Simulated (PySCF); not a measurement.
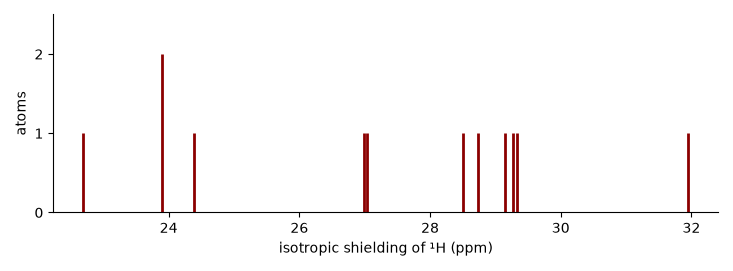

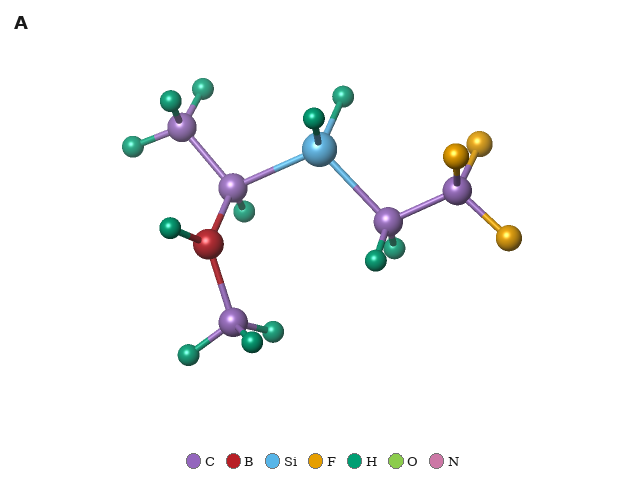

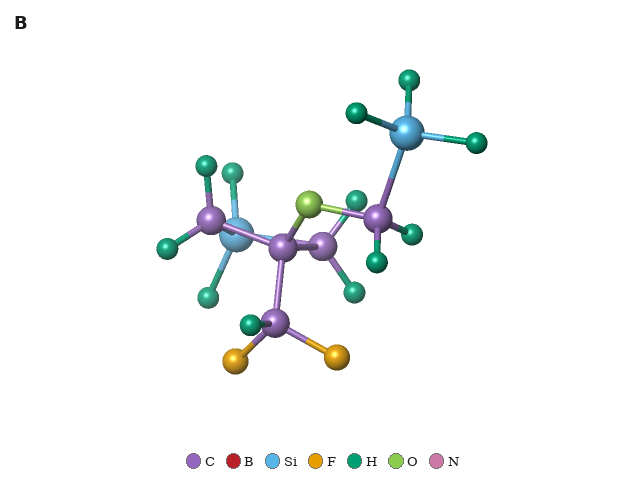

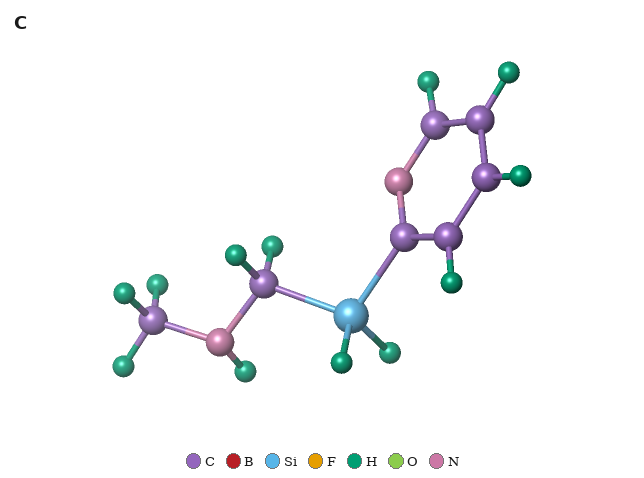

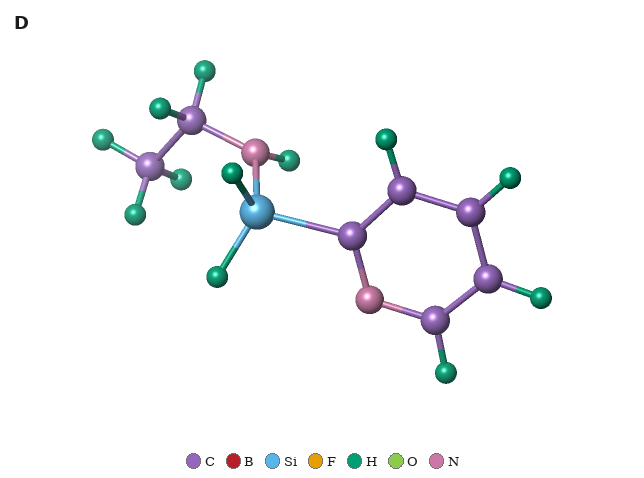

The sticks are computed shieldings of one of the molecules, for one fixed geometry (GFN2-xTB) with near-equal lines merged to their mean. Low shielding means a high chemical shift. Method: GIAO PBE0/pcSseg-1 NMR shielding, non-relativistic, gas phase (PySCF 2.14.0).

Match the spectrum to a structure.

Answer. C, `CNC[SiH2]c1ccccn1`. Its 12 H atoms give lines at 22.70, 23.90 (2 atoms), 24.38, 26.99, 27.03, 28.51, 28.73, 29.15, 29.28, 29.33, 31.95 ppm.

The geometry is semi-empirical. Around B, Si such bond lengths and angles can be off by a tenth of an ångström or more and by several degrees, and values that hang on the shape move with them.

Timing: 4 timed runs behind this (PBE0/pcSseg-1 NMR shielding; inputs of 22 atoms) took 99 s to 2.2 min of wall time each, on one thread of Arm Neoverse N1. The hosts were shared with other jobs.
